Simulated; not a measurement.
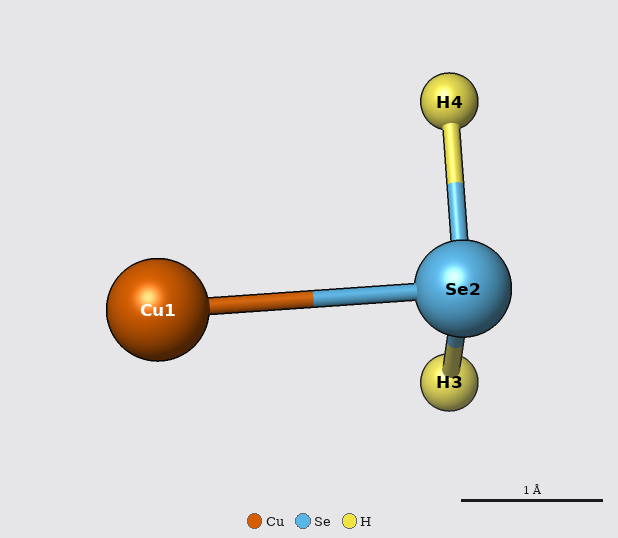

The picture comes from a calculation with the program.

The view is orthographic, and the bar gives the scale. The species has charge +1 and is a spin singlet. Geometry: a pair of rigid molecules at a changed separation.

Reconstruct the coordinates (Å) as seen: x to the right, y up, z towards the viewer, origin at the mean of the atomic positions.

```xyz
4
CuH2Se
Cu  -1.59  -0.28   0.81
Se   0.59  -0.13   0.37
H    0.50  -0.80  -0.94
H    0.50   1.21  -0.25
```

Run time: the PBE-D4/def2-TZVPPD run behind this (4 atoms in its input) took 1.4 s (wall time) on 2 threads of Intel Xeon Platinum 8488C. The host was shared, so the time is rough. The program was a development build.
